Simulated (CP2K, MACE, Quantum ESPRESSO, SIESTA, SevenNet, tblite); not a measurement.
# How strongly do the parts of twisted blue phosphorene bilayer, 77.90° (124 atoms) bind? Programs compared

How much energy holds the two parts of twisted blue phosphorene bilayer, 77.90° (124 atoms) together at one geometry, and how far do cheaper bases, tight binding and learned potentials lie from plane waves?

The results are calculated values.

### Step 1. The cell

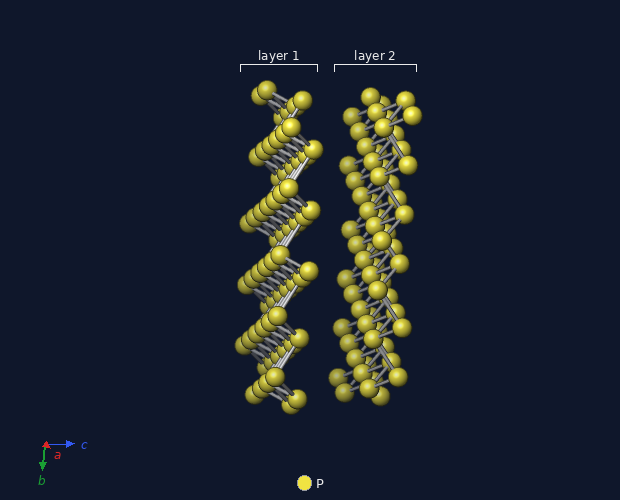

The cell (phosphorus yellow).

The cell holds 124 atoms (124 P), with edges of 18.26, 18.26 and 17.96 Å. Recipe: blue phosphorene (a = 3.28 Å) under blue phosphorene (a = 3.28 Å), bilayer, commensurate cell of 31 unit cells a layer, twist 77.90 deg; facing planes 3.48 Å apart; 12 Å of vacuum; layers as built, displaced by a Gaussian of 0.01 Å. Regions: layer 1, 62 atoms; layer 2, 62 atoms.

### Step 2. The reference input

Quantum ESPRESSO 7.5: Kohn-Sham DFT, PBE+D3(BJ), SSSP efficiency 1.3.0 pseudopotentials, plane waves. Its input, pw.in, for the unchanged cell:

```
&control
  calculation = 'scf'
  pseudo_dir = './pseudo'
  outdir = './tmp'
  disk_io = 'none'
  tprnfor = .true.
/
&system
  ibrav = 0
  nat = 124
  ntyp = 1
  ecutwfc = 45
  ecutrho = 360
  nosym = .true.
  occupations = 'smearing'
  smearing = 'fd'
  degauss = 0.003675
  vdw_corr = 'dft-d3'
  dftd3_version = 4
  dftd3_threebody = .false.
/
&electrons
  conv_thr = 6.2e-07
  electron_maxstep = 100
  mixing_beta = 0.4
  mixing_mode = 'local-TF'
  diagonalization = 'david'
/
ATOMIC_SPECIES
P 30.974 P.upf
CELL_PARAMETERS angstrom
18.26230 0.00000 0.00000
-9.13115 15.81562 0.00000
0.00000 0.00000 17.96000
ATOMIC_POSITIONS crystal
P 0.07527 0.11783 0.40273
P 0.11712 0.04261 0.33442
P 0.10640 0.31062 0.40186
P 0.15116 0.23662 0.33379
[... 118 atom lines left out ...]
P 0.08543 0.23621 0.66710
P 0.04407 0.11910 0.59596
K_POINTS gamma
```

```console
$ OMP_NUM_THREADS=1 pw.x -in pw.in > output.txt
```

Elapsed: 58 min, on 1 MPI rank of Arm Neoverse V1, shared host; peak memory 21 GiB.

It converged with an r.m.s. force component of 0.14 eV/Å.

### Step 3. Programs and settings

Every level solves the same cells as single points, and levels with atom-centred bases add cells with ghost atoms. CPU time is summed over a level's finished runs, on a host shared with the other runs, so it is rough; the force column is the median over cells of the r.m.s. difference of force components from the reference.

| level | basis or training data | k-points | runs finished | CPU time | peak memory (GiB) | force difference (meV/Å) |
| --- | --- | --- | --- | --- | --- | --- |
| QE, PBE+D3(BJ) | plane waves, SSSP efficiency, 45/360 Ry | Γ | 3 of 3 | 1.8 h | 21 | reference |
| CP2K double zeta, PBE+D3(BJ) | DZVP-UZH, GTH-PBE potentials, 350 Ry | Γ | 5 of 5 | - | - | 84 |
| tblite GFN1-xTB | tight binding with its own dispersion term | Γ | 3 of 3 | - | - | 937 |
| MACE MP-0b3 medium | trained on PBE(+U) plane-wave data | - | 3 of 3 | - | - | 203 |
| SevenNet 0 | trained on PBE(+U) plane-wave data | - | 3 of 3 | - | - | 114 |

The reference's own r.m.s. force component runs from 132 to 143 meV/Å over these cells.

### Step 4. Interaction energy

Whole cell less its two parts, each frozen at its place in the whole and solved in the same cell at the same level, so that each level's energy zero cancels. The face is 288.8 Å²; the nearest atoms of the two parts stand 3.47 Å apart. Counterpoise: each part solved again with the other's basis functions left in place, without its atoms.

| level | interaction (eV) | per area (meV/Å²) | with counterpoise (meV/Å²) | pairwise dispersion term (meV/Å²) | the rest (meV/Å²) | net force on the upper part, outwards (eV/Å) |
| --- | --- | --- | --- | --- | --- | --- |
| QE, PBE+D3(BJ) | -4.217 | -14.6 | - | -20.0 | 5.4 | 0.45 |
| CP2K double zeta, PBE+D3(BJ) | -5.237 | -18.1 | -14.9 | -19.9 | 1.7 | -0.39 |
| tblite GFN1-xTB | -6.500 | -22.5 | - | - | - | -4.01 |
| MACE MP-0b3 medium | -6.055 | -21.0 | - | - | - | -7.17 |
| SevenNet 0 | 1.411 | 4.9 | - | - | - | 1.76 |

The rest is the uncorrected interaction less the dispersion term. Worked for the reference: -23722.7110 eV for the whole, less -11859.2579 and -11859.2359 eV for the parts, leaves -4.2172 eV; over 288.8 Å² that is -14.6 meV/Å², or -0.23 J/m².

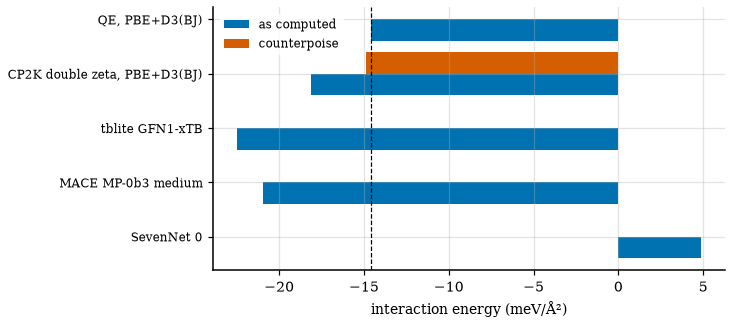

Interaction energy per area by level; the dashed line is the plane-wave reference.

### Step 5. Gaps

Highest filled to lowest empty Kohn-Sham level on the runs' k-points, in eV; a dash marks partly filled levels or a spacing under 0.15 eV.

| level | whole | lower part | upper part |
| --- | --- | --- | --- |
| QE, PBE+D3(BJ) | 1.49 | 2.29 | 2.28 |
| CP2K double zeta, PBE+D3(BJ) | 1.43 | 2.28 | 2.27 |

### Step 6. Outcome

With plane waves (PBE+D3(BJ)) the parts bind by 14.6 meV/Å² at this geometry: the dispersion term gives -20.0 and the rest 5.4 meV/Å². The reference's net force on the upper part is 0.45 eV/Å away from the lower one, so its minimum lies at another spacing. CP2K double zeta, PBE+D3(BJ) gives -18.1 meV/Å²; counterpoise takes 3.2 off the binding and leaves -14.9, closer to the reference.

CP2K double zeta, PBE+D3(BJ) shares the reference's dispersion term within 1 meV/Å², so agreement with it tests only the rest. The net force on the upper part has the other sign in CP2K double zeta, PBE+D3(BJ), tblite GFN1-xTB and MACE MP-0b3 medium. The learned potentials give -21.0 (MACE MP-0b3 medium) and 4.9 (SevenNet 0) meV/Å². They carry no dispersion term, so the fair yardstick is the reference without it, 5.4 meV/Å². MACE MP-0b3 medium lies over 10 meV/Å² from it. tblite GFN1-xTB gives -22.5 meV/Å², 1.5 times the reference. The gap of the whole cell runs from 1.43 to 1.49 eV over the DFT levels.

Caveats: The parts are frozen, so their deformation isn't counted. Without counterpoise, atom-centred bases tend to overbind, since each part borrows the other's functions; counterpoise can overcorrect a small basis. The parts also feel their periodic images across the vacuum, and no dipole correction is made. No level relaxed the geometry, so these aren't equilibrium binding energies. The reference samples only Γ, in a cell whose shortest periodic width is 16 Å. The reference isn't exact: its cutoffs and mesh weren't converged further here. The learned potentials mimic data converged in k, so the sampling error of the reference's coarse mesh counts against them here, while programs on the same mesh share it. Where levels are smeared, the DFT runs use Fermi–Dirac occupations at 580 K (0.05 eV), and energies are free energies.

[Logs are printed without paths, hosts, clocks, repeated set-up lines and the standing remarks that a program may print on its own settings, such as how far it seeks lower states.]

[Hosts, paths, dates, database ids (printed as entryN), source tags and the programs' standing remarks are cut or masked in the printed files.]
